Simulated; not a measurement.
# Bands of 1T-MgBr₂ bilayer along high-symmetry lines

1T-MgBr₂ bilayer, a = 3.822 Å in the plane. These bands were calculated with the PBE functional (a plane-wave cutoff of 420 eV and 12 × 12 × 1 k-points). Zero is the top of the valence band.

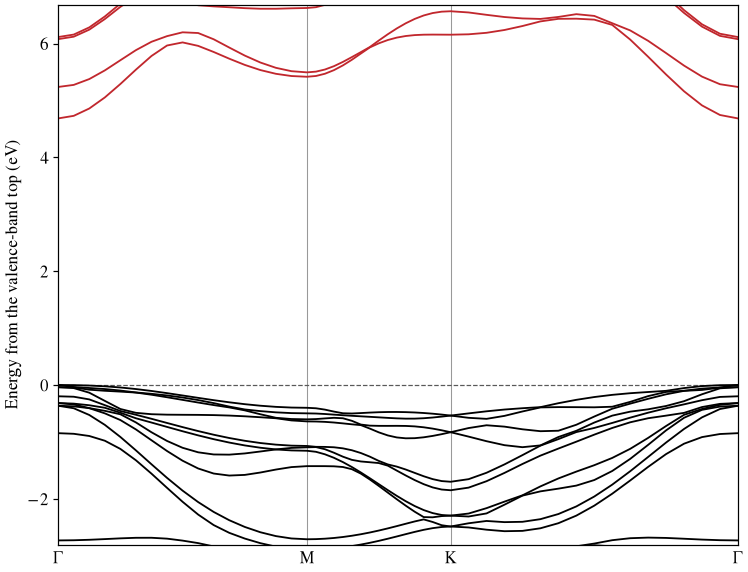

## Exercises

1. Where on the path is the highest filled state?
2. Where is the bottom of the conduction band?
3. Is the gap on this path direct, and how large is it?

## Answers

1. At Γ.
2. At Γ.
3. Direct, 4.68 eV.

PBE as a rule gives too small a gap, so the measured one is probably larger. Spin–orbit coupling isn't included.

Cost of the run (SCF, bands and DOS, PBE-D3(BJ), MgBr2, 6 atoms, k-mesh 12×12×1, cutoff 420 eV): 21 s of wall time on 4 threads of Intel Xeon at 2.50GHz (Skylake/Cascade Lake), shared host.
